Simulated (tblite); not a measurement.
Si₂NH₆OF: geometry relaxation (part 1 of 2)

System: Si₂NH₆OF, SMILES O[SiH](F)N[SiH3].
Method: GFN2-xTB geometry optimisation, gas phase (tblite 0.8.0).

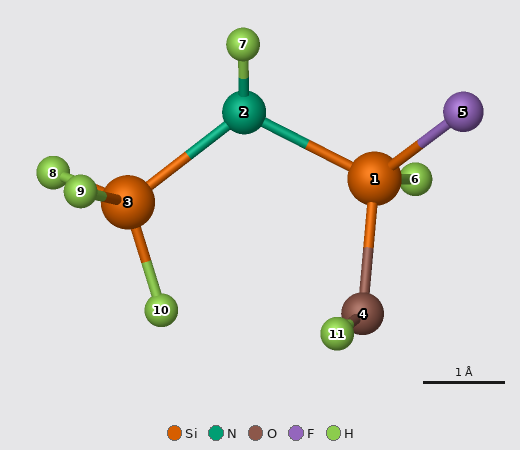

*The input geometry (ball-and-stick view, seen at a tilt; atoms are numbered from 1 in the order of the input).*

Bond lengths as drawn: F–Si 1.70 Å, H–N 1.00 Å, H–O 0.96 Å, H–Si 1.41 to 1.43 Å, N–Si 1.82 to 1.83 Å and O–Si 1.78 Å.

## Input
```
{"job": {"kind": "relax", "xc": "GFN2-xTB", "basis": "xTB"}, "charge": 0, "multiplicity": 1}
Si     0.157216    -0.985653     2.090365
N      0.006151    -2.705887     1.518543
Si    -0.797623    -2.921440    -0.110441
O     -0.026847     0.131091     0.719901
F      1.687782    -0.749374     2.800685
H     -0.845708    -0.694588     3.064175
H      0.790734    -3.286262     1.746174
H     -1.814222    -3.886870     0.002075
H      0.178261    -3.363531    -1.030778
H     -1.355741    -1.687960    -0.539405
H      0.537623     0.132573    -0.055767
```

The first line tells a small driver script what to run in tblite; the rest is the geometry in Å.

Hardware: 1 CPU thread, shared host.

Launched with:
```bash
OMP_NUM_THREADS=1 python <driver script> task.json out
```

## What the program printed
```
step      E/eV     max force
  0    -499.89824    2.870
  1    -500.28626    1.867
  2    -500.54933    1.271
  3    -500.60052    0.642
  4    -500.64774    0.789
  5    -500.66871    0.600
  6    -500.71047    0.689
  7    -500.73661    0.478
  8    -500.75792    0.422
  9    -500.77215    0.326
 10    -500.78111    0.251
 11    -500.78789    0.211
 12    -500.79377    0.246
 13    -500.80053    0.246
 14    -500.80911    0.315
 15    -500.81703    0.254
 16    -500.82194    0.142
 17    -500.82516    0.161
 18    -500.82828    0.167
 19    -500.83132    0.143
 20    -500.83375    0.268
 21    -500.83546    0.103
 22    -500.83655    0.087
 23    -500.83726    0.102
 24    -500.83807    0.107
 25    -500.83902    0.079
 26    -500.83963    0.056
 27    -500.83993    0.038
 28    -500.84012    0.038
 29    -500.84041    0.050
 30    -500.84094    0.074
 31    -500.84170    0.102
 32    -500.84239    0.087
 33    -500.84280    0.062
 34    -500.84310    0.062
 35    -500.84343    0.072
 36    -500.84380    0.058
 37    -500.84404    0.041
 38    -500.84416    0.031
 39    -500.84425    0.041
 40    -500.84444    0.060
 41    -500.84475    0.069
 42    -500.84509    0.051
 43    -500.84532    0.030
 44    -500.84543    0.031
 45    -500.84553    0.031
 46    -500.84572    0.046
 47    -500.84598    0.052
 48    -500.84619    0.046
 49    -500.84630    0.036
 50    -500.84638    0.033
 51    -500.84647    0.052
 52    -500.84665    0.059
 53    -500.84696    0.044
 54    -500.84714    0.035
 55    -500.84723    0.030
 56    -500.84732    0.027
 57    -500.84745    0.031
 58    -500.84760    0.057
 59    -500.84765    0.040
 60    -500.84774    0.036
 61    -500.84778    0.039
 62    -500.84789    0.024
 63    -500.84794    0.017
 64    -500.84798    0.017
 65    -500.84802    0.021
 66    -500.84807    0.030
 67    -500.84818    0.043
 68    -500.84833    0.048
 69    -500.84850    0.030
 70    -500.84861    0.026
 71    -500.84870    0.035
 72    -500.84888    0.053
 73    -500.84925    0.066
 74    -500.84985    0.065
 75    -500.85027    0.121
 76    -500.85061    0.035
 77    -500.85079    0.044
 78    -500.85090    0.024
 79    -500.85098    0.022
 80    -500.85105    0.037
 81    -500.85115    0.044
 82    -500.85135    0.045
 83    -500.85161    0.028
 84    -500.85183    0.029
 85    -500.85195    0.023
 86    -500.85201    0.021
 87    -500.85205    0.017
 88    -500.85208    0.012
 89    -500.85210    0.013
 90    -500.85211    0.012
 91    -500.85213    0.011
 92    -500.85217    0.019
 93    -500.85224    0.025
 94    -500.85233    0.022
 95    -500.85239    0.017
 96    -500.85243    0.018
 97    -500.85247    0.020
 98    -500.85255    0.024
 99    -500.85271    0.035
100    -500.85293    0.058
101    -500.85320    0.072
102    -500.85352    0.075
103    -500.85399    0.061
104    -500.85432    0.103
105    -500.85556    0.129
106    -500.85658    0.072
107    -500.85739    0.051
108    -500.85772    0.051
109    -500.85821    0.091
110    -500.85881    0.067
111    -500.85930    0.050
112    -500.85983    0.065
113    -500.86004    0.043
114    -500.86027    0.040
115    -500.86071    0.031
116    -500.86092    0.030
117    -500.86112    0.029
118    -500.86117    0.032
119    -500.86125    0.024
120    -500.86129    0.014
121    -500.86134    0.015
122    -500.86136    0.015
123    -500.86138    0.012
124    -500.86140    0.010
125    -500.86141    0.010
126    -500.86142    0.008
127    -500.86143    0.007
```

## Trajectory as extended XYZ (Å, eV, eV/Å), 27 frames, from step=0 to step=127
```
11
Properties=species:S:1:pos:R:3:forces:R:3 step=0 energy=-499.89824
Si    0.1572   -0.9857    2.0904    1.2700  -0.0510  -2.3430
N     0.0062   -2.7059    1.5185   -0.6120   2.3810  -0.9620
Si   -0.7976   -2.9214   -0.1104    1.0990   0.3450   2.0750
O    -0.0268    0.1311    0.7199    0.3210  -1.5850   2.3710
F     1.6878   -0.7494    2.8007   -1.7190  -0.3080  -0.9160
H    -0.8457   -0.6946    3.0642   -0.0680   0.2280   0.0440
H     0.7907   -3.2863    1.7462    0.0450  -0.2030  -0.0350
H    -1.8142   -3.8869    0.0021   -0.9040  -0.9300   0.2980
H     0.1783   -3.3635   -1.0308    0.9090  -0.3710  -0.7860
H    -1.3557   -1.6880   -0.5394   -0.3380   0.7070  -0.2030
H     0.5376    0.1326   -0.0558   -0.0040  -0.2130   0.4580
11
Properties=species:S:1:pos:R:3:forces:R:3 step=5 energy=-500.66871
Si    0.1706   -0.9832    2.0314    0.1930  -0.0010  -0.3580
N     0.0407   -2.5968    1.4477   -0.0910   0.0410  -0.5920
Si   -0.7706   -2.9277   -0.0617    0.0540  -0.0130  -0.1260
O     0.0171    0.0732    0.8258   -0.1850   0.2960   0.3650
F     1.5989   -0.7767    2.7345    0.2260  -0.1060   0.0120
H    -0.8096   -0.6827    3.0157   -0.3780   0.2110   0.2610
H     0.7343   -3.2607    1.7409   -0.0460  -0.1010   0.1470
H    -1.8356   -3.9216    0.0400    0.0350  -0.0950   0.2410
H     0.2186   -3.3756   -1.0502    0.0620  -0.0440   0.0200
H    -1.3631   -1.6764   -0.5365   -0.0150  -0.0740   0.0340
H     0.5164    0.1104    0.0181    0.1470  -0.1140  -0.0030
11
Properties=species:S:1:pos:R:3:forces:R:3 step=10 energy=-500.78111
Si    0.1644   -0.9768    2.0220   -0.0990   0.1650   0.1610
N     0.1106   -2.5393    1.3038   -0.0220   0.1860   0.0520
Si   -0.7778   -2.9607   -0.1252    0.1060   0.0750   0.0540
O     0.0167    0.1706    0.9003    0.0220  -0.0280   0.0580
F     1.6218   -0.8365    2.6987   -0.0240  -0.1100   0.0320
H    -0.8422   -0.6356    3.0078    0.1150  -0.0880  -0.0640
H     0.6452   -3.2544    1.7638   -0.0470  -0.1090   0.0310
H    -1.8184   -3.9613    0.1376    0.1220  -0.0090   0.0220
H     0.2566   -3.4047   -1.0660   -0.1240  -0.1180  -0.1130
H    -1.3785   -1.6932   -0.5334   -0.0680  -0.0940  -0.1250
H     0.5192    0.0741    0.0962    0.0190   0.1300  -0.1090
11
Properties=species:S:1:pos:R:3:forces:R:3 step=15 energy=-500.81703
Si    0.1661   -0.9425    2.0408    0.1330  -0.1680  -0.1360
N     0.1314   -2.4932    1.2921    0.0030  -0.2000  -0.0010
Si   -0.7475   -2.9486   -0.1278   -0.1060  -0.0890  -0.0850
O     0.0333    0.2040    0.9186    0.0880   0.0450  -0.0490
F     1.6286   -0.8917    2.7156   -0.0070   0.0570   0.0920
H    -0.8425   -0.6423    3.0210   -0.0140   0.0380   0.0780
H     0.5829   -3.2586    1.7746   -0.0690   0.2340   0.0110
H    -1.7547   -3.9714    0.1753    0.0530  -0.0190   0.0550
H     0.2146   -3.4591   -1.1128   -0.0100   0.0090   0.0060
H    -1.4102   -1.7343   -0.5880   -0.0050   0.0170  -0.0800
H     0.5154    0.1197    0.0960   -0.0670   0.0780   0.1100
11
Properties=species:S:1:pos:R:3:forces:R:3 step=20 energy=-500.83375
Si    0.1807   -0.9492    2.0324   -0.0200   0.0680   0.0180
N     0.1365   -2.4813    1.2529   -0.1370   0.1900  -0.1130
Si   -0.7541   -2.9621   -0.1561    0.0200   0.0000   0.0090
O     0.0625    0.2396    0.9546    0.0000   0.0270   0.0390
F     1.6263   -0.9170    2.7459   -0.0140   0.0130   0.0300
H    -0.8230   -0.6399    3.0259    0.0550  -0.0290  -0.0190
H     0.5292   -3.2238    1.7978    0.1050  -0.2360   0.0730
H    -1.7089   -3.9990    0.2299   -0.0720  -0.0580   0.0030
H     0.1936   -3.4940   -1.1456   -0.0100   0.0410   0.0230
H    -1.4321   -1.7614   -0.6466    0.0360  -0.0720  -0.0120
H     0.5069    0.1703    0.1144    0.0350   0.0570  -0.0500
11
Properties=species:S:1:pos:R:3:forces:R:3 step=25 energy=-500.83902
Si    0.1872   -0.9432    2.0283   -0.0380  -0.0140   0.0270
N     0.1192   -2.4830    1.2612    0.0330  -0.0180   0.0190
Si   -0.7600   -2.9712   -0.1518   -0.0250  -0.0360   0.0380
O     0.0720    0.2486    0.9535    0.0240   0.0110   0.0060
F     1.6217   -0.9093    2.7637    0.0020  -0.0080  -0.0290
H    -0.8098   -0.6469    3.0311    0.0140   0.0080  -0.0260
H     0.5352   -3.2344    1.7908   -0.0250   0.0540  -0.0530
H    -1.7190   -4.0120    0.2285   -0.0080  -0.0020  -0.0120
H     0.1886   -3.4871   -1.1446    0.0370  -0.0170   0.0020
H    -1.4273   -1.7775   -0.6623   -0.0220  -0.0010  -0.0040
H     0.5100    0.1982    0.1070    0.0080   0.0240   0.0310
11
Properties=species:S:1:pos:R:3:forces:R:3 step=30 energy=-500.84094
Si    0.1845   -0.9414    2.0288    0.0570   0.0070  -0.0460
N     0.1220   -2.4731    1.2466   -0.0450  -0.0010  -0.0090
Si   -0.7648   -2.9838   -0.1531    0.0120   0.0220  -0.0450
O     0.0856    0.2664    0.9710   -0.0150   0.0120  -0.0070
F     1.6218   -0.9208    2.7593    0.0050  -0.0140  -0.0010
H    -0.8077   -0.6421    3.0294   -0.0480   0.0090   0.0380
H     0.5221   -3.2263    1.7809    0.0510  -0.0200   0.0240
H    -1.7188   -4.0251    0.2383    0.0010   0.0000  -0.0130
H     0.1940   -3.4978   -1.1421   -0.0190  -0.0120   0.0400
H    -1.4376   -1.7962   -0.6745   -0.0180  -0.0200   0.0030
H     0.5164    0.2224    0.1210    0.0210   0.0180   0.0150
11
Properties=species:S:1:pos:R:3:forces:R:3 step=35 energy=-500.84343
Si    0.1856   -0.9378    2.0257   -0.0410   0.0030   0.0130
N     0.1034   -2.4719    1.2474    0.0060   0.0120   0.0090
Si   -0.7728   -2.9930   -0.1557   -0.0060  -0.0030   0.0360
O     0.0964    0.2831    0.9820   -0.0400   0.0030   0.0090
F     1.6257   -0.9333    2.7518   -0.0100  -0.0140  -0.0030
H    -0.8115   -0.6388    3.0305    0.0510  -0.0100  -0.0500
H     0.5394   -3.2178    1.7668   -0.0010   0.0190  -0.0110
H    -1.7260   -4.0381    0.2287    0.0040  -0.0050   0.0050
H     0.2003   -3.5167   -1.1208    0.0050  -0.0130  -0.0190
H    -1.4612   -1.8211   -0.6880    0.0020   0.0140  -0.0040
H     0.5384    0.2677    0.1372    0.0300  -0.0070   0.0170
11
Properties=species:S:1:pos:R:3:forces:R:3 step=40 energy=-500.84444
Si    0.1818   -0.9351    2.0229    0.0300  -0.0020  -0.0220
N     0.0996   -2.4663    1.2425    0.0000  -0.0130  -0.0070
Si   -0.7767   -2.9984   -0.1550   -0.0030  -0.0060  -0.0250
O     0.0905    0.2929    0.9882   -0.0070  -0.0090  -0.0270
F     1.6246   -0.9463    2.7444   -0.0050   0.0070   0.0020
H    -0.8091   -0.6358    3.0247   -0.0390   0.0110   0.0450
H     0.5446   -3.2082    1.7589    0.0120  -0.0050   0.0030
H    -1.7266   -4.0463    0.2305    0.0030  -0.0010   0.0140
H     0.2017   -3.5291   -1.1144   -0.0240   0.0080   0.0000
H    -1.4702   -1.8311   -0.6935    0.0180  -0.0040   0.0020
H     0.5575    0.2858    0.1563    0.0160   0.0140   0.0160
11
Properties=species:S:1:pos:R:3:forces:R:3 step=45 energy=-500.84553
Si    0.1761   -0.9343    2.0198   -0.0280  -0.0090   0.0060
N     0.0948   -2.4662    1.2401    0.0100  -0.0060   0.0020
Si   -0.7828   -3.0055   -0.1547    0.0080   0.0050   0.0110
O     0.0760    0.2897    0.9804    0.0070   0.0020   0.0210
F     1.6205   -0.9511    2.7395   -0.0100   0.0270  -0.0110
H    -0.8117   -0.6322    3.0293    0.0100  -0.0070  -0.0230
H     0.5591   -3.2007    1.7502   -0.0020  -0.0200  -0.0050
H    -1.7286   -4.0552    0.2374    0.0000   0.0120   0.0100
H     0.1922   -3.5369   -1.1147    0.0010  -0.0120  -0.0140
H    -1.4672   -1.8368   -0.6984   -0.0100   0.0030   0.0020
H     0.5893    0.3113    0.1768    0.0140   0.0050   0.0010
11
Properties=species:S:1:pos:R:3:forces:R:3 step=50 energy=-500.84638
Si    0.1658   -0.9374    2.0153    0.0330   0.0050  -0.0040
N     0.0982   -2.4700    1.2355    0.0040   0.0030  -0.0030
Si   -0.7840   -3.0103   -0.1557   -0.0050  -0.0040  -0.0080
O     0.0722    0.2922    0.9818   -0.0130  -0.0040   0.0020
F     1.6126   -0.9423    2.7298    0.0160   0.0090   0.0170
H    -0.8166   -0.6310    3.0267   -0.0240  -0.0190  -0.0130
H     0.5670   -3.2049    1.7416   -0.0030   0.0070   0.0010
H    -1.7284   -4.0557    0.2506   -0.0070   0.0050  -0.0010
H     0.1833   -3.5501   -1.1203   -0.0070  -0.0010   0.0040
H    -1.4710   -1.8431   -0.7007   -0.0020  -0.0060   0.0070
H     0.6185    0.3346    0.2011    0.0080   0.0050  -0.0030
11
Properties=species:S:1:pos:R:3:forces:R:3 step=55 energy=-500.84723
Si    0.1693   -0.9390    2.0120   -0.0160   0.0010  -0.0050
N     0.1042   -2.4706    1.2295    0.0260  -0.0020  -0.0070
Si   -0.7863   -3.0154   -0.1557   -0.0080   0.0060   0.0090
O     0.0670    0.2911    0.9802    0.0190   0.0080  -0.0220
F     1.6142   -0.9253    2.7314   -0.0140  -0.0120   0.0000
H    -0.8308   -0.6449    3.0105    0.0020  -0.0170  -0.0020
H     0.5725   -3.2065    1.7343    0.0080   0.0030   0.0080
H    -1.7342   -4.0532    0.2625   -0.0010  -0.0040  -0.0010
H     0.1719   -3.5636   -1.1250   -0.0070   0.0030   0.0160
H    -1.4768   -1.8508   -0.6992    0.0000   0.0090  -0.0020
H     0.6466    0.3603    0.2252   -0.0100   0.0060   0.0070
```

Run time: the GFN2-xTB geometry optimisation behind this (11 atoms in its input) needed 1.4 s on one thread of AMD EPYC 9R45. The machine was shared with other jobs.
